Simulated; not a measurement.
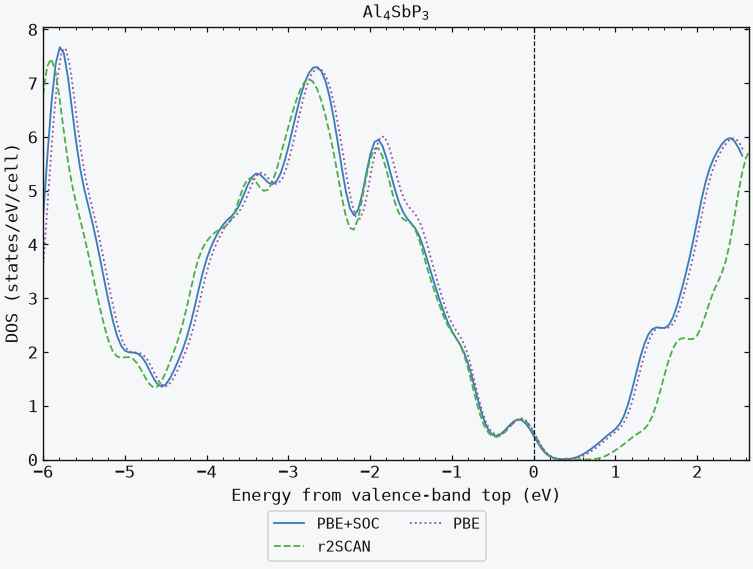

Total densities of states of Al4SbP3, space group Cm (No. 8), 8 atoms in the cell, by three methods on the same cell. The curves are built from the levels of the k mesh with Gaussians 0.3 eV wide, which also blur the band edges. Each is counted from its own valence-band top.

Question: How do the methods compare?

Answer: PBE+SOC gives a gap of 0.71 eV, r2SCAN gives a gap of 1.03 eV and PBE gives a gap of 0.75 eV.

Settings. PBE+SOC: DFT, PBE with spin-orbit coupling, plane waves, PAW, 6×6×4 k mesh, 420 eV cutoff, Fermi-Dirac smearing of 0.02 eV. r2SCAN: DFT, r2SCAN, plane waves, PAW, no spin polarisation, 6×6×4 k mesh, 500 eV cutoff. PBE: DFT, PBE, plane waves, PAW, no spin polarisation, 6×6×4 k mesh, 420 eV cutoff, Fermi-Dirac smearing of 0.02 eV.

Time and hardware: 3 timed runs behind this (inputs of 8 atoms) took 19 to 43 s of wall time each, on 2 threads of AMD EPYC 7R13 (Zen 3), plus one NVIDIA H100 GPU for one of the runs. The hosts were shared with other jobs. The program was a development build.
